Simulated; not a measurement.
CH$_{2}$ClGaSi

```xyz
6

C    -0.0086   -1.4355   -1.3356
Cl   -1.5861   -0.0033   -3.3309
Ga   -0.3517    0.7257   -1.0041
Si    0.1380   -1.4170   -3.1381
H    -1.0079   -1.5574   -0.8750
H     0.7686   -1.9450   -0.7465
```

Geometry: PBE0-D3(BJ)/def2-SVP.

These are results of isolated molecule in a Gaussian basis; Kohn-Sham density functional theory, functional PBE0, not measurements.

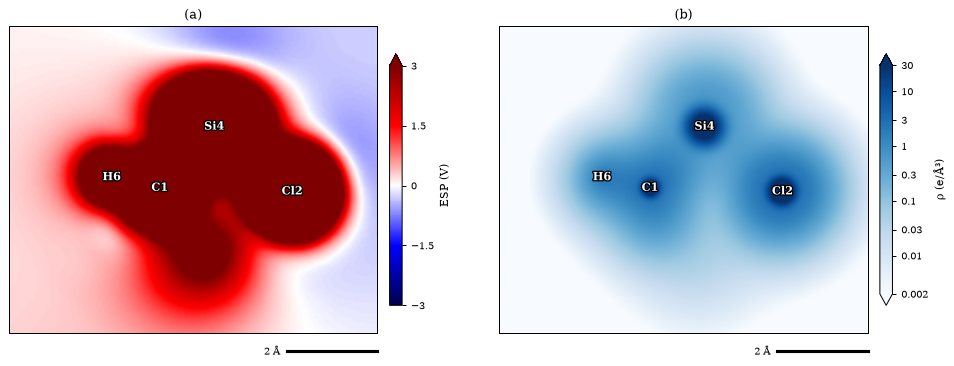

Figure 1. (a) molecular electrostatic potential; (b) total electron density on the plane of atoms C1, Si4 and Cl2.

### Interpret the plot.

Atoms in the plane: C, Cl, Si and H.
C–Si (1.81 Å): ρ at the midpoint is about 1 e/Å³.
Si–Cl (2.24 Å): ρ is about 0.63 e/Å³ halfway, with its minimum of 0.47 e/Å³ about 0.8 Å from Si.
C–H (1.10 Å): ρ is about 1.9 e/Å³ halfway.
In this plane, outside the dense part of the molecule, the potential is most negative (−0.7 V) near Si4.

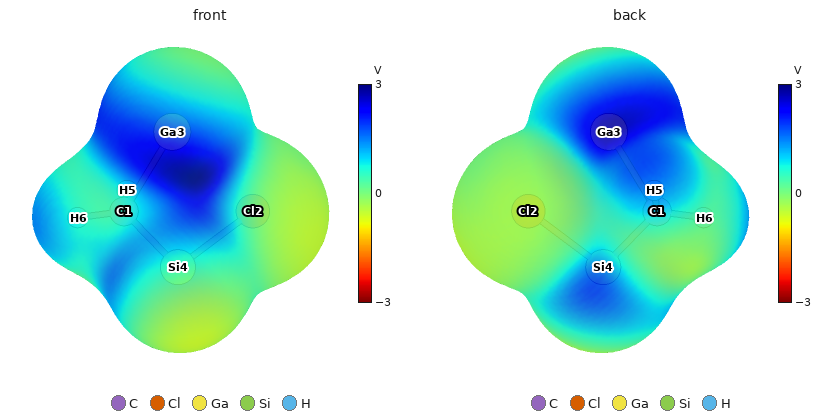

Figure 2. The electrostatic potential painted on the density surface at 0.004 e/bohr³, seen from the front and from behind; the colour scale runs from red (negative) to blue (positive).

### Where is the surface potential most negative and most positive?

The most negative region (about −0.6 V) lies over Si4, the most positive (about +2.8 V) over Ga3.

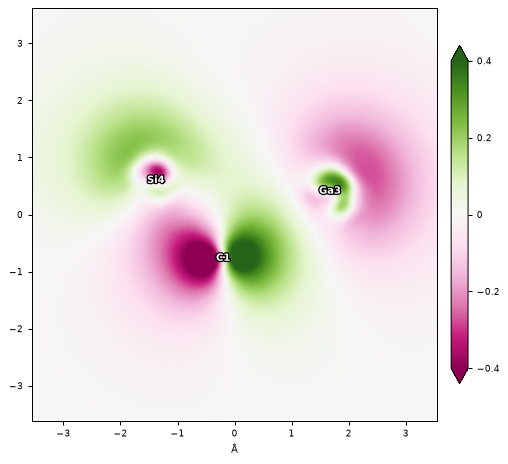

Figure 3. One frontier orbital on the plane of atoms Ga3, C1 and Si4 (values in Å⁻³ᐟ²; the overall sign is arbitrary).

### Which orbital is it: HOMO or LUMO?

The HOMO, at −6.07 eV. It lies mainly on Ga3 (about 35 %), Si4 (about 30 %), C1 (about 25 %) and Cl2 (about 5 %).

Time and hardware: the run behind this (6 atoms in its input) took 7.5 s (wall time) on 2 threads of Arm Neoverse V1. Command: `dft run input.yaml --threads 2 --pin off --max-ram 4350MiB --events-out events.jsonl --progress --plain --runs-dir runs`. The host was shared, so the time is rough. The program was a development build.
